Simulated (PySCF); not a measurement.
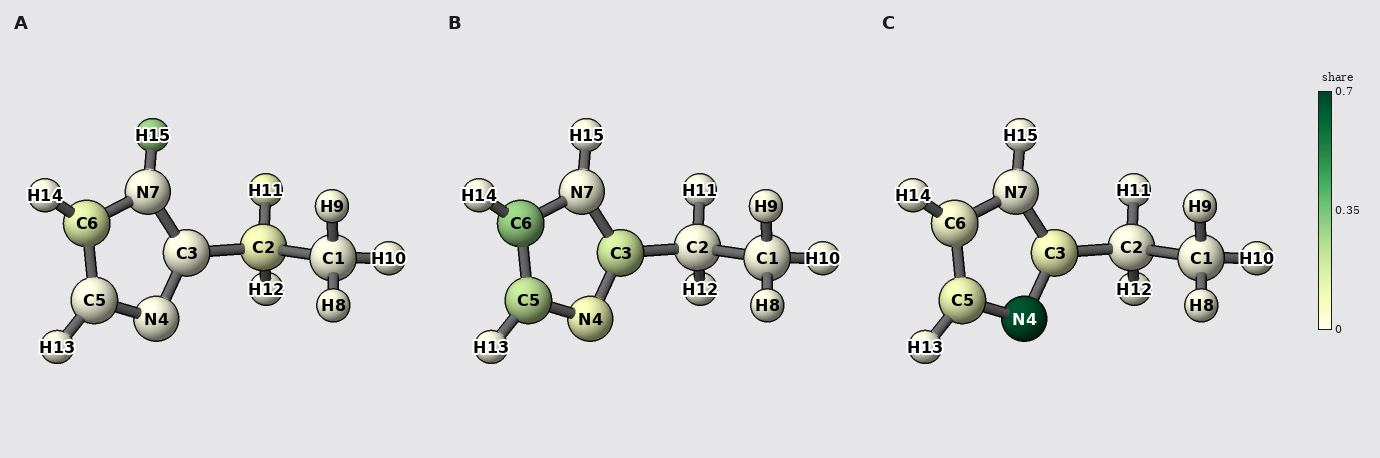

Each panel colours the atoms by their Löwdin share in one orbital (up to four of the largest shares; other atoms are shown as zero). Geometry: a distorted geometry made from a computed GFN2-xTB structure, not a minimum. Computed with CAM-B3LYP/def2-SVPD (PySCF 2.14.0).

Question: The panels show the HOMO−1, HOMO, LUMO, in some order. Which is which?

Answer: A: LUMO, 1.12 eV; H15 0.29, C6 0.13, H11 0.10, C2 0.10
B: HOMO, −7.67 eV; C6 0.29, C5 0.22, C3 0.18, N4 0.10
C: HOMO−1, −9.18 eV; N4 0.66, C5 0.11, C3 0.09, C6 0.04

Timing: the TDDFT CAM-B3LYP/def2-SVPD run behind this (15 atoms in its input) took 28 s of wall time on one thread (processor not recorded).
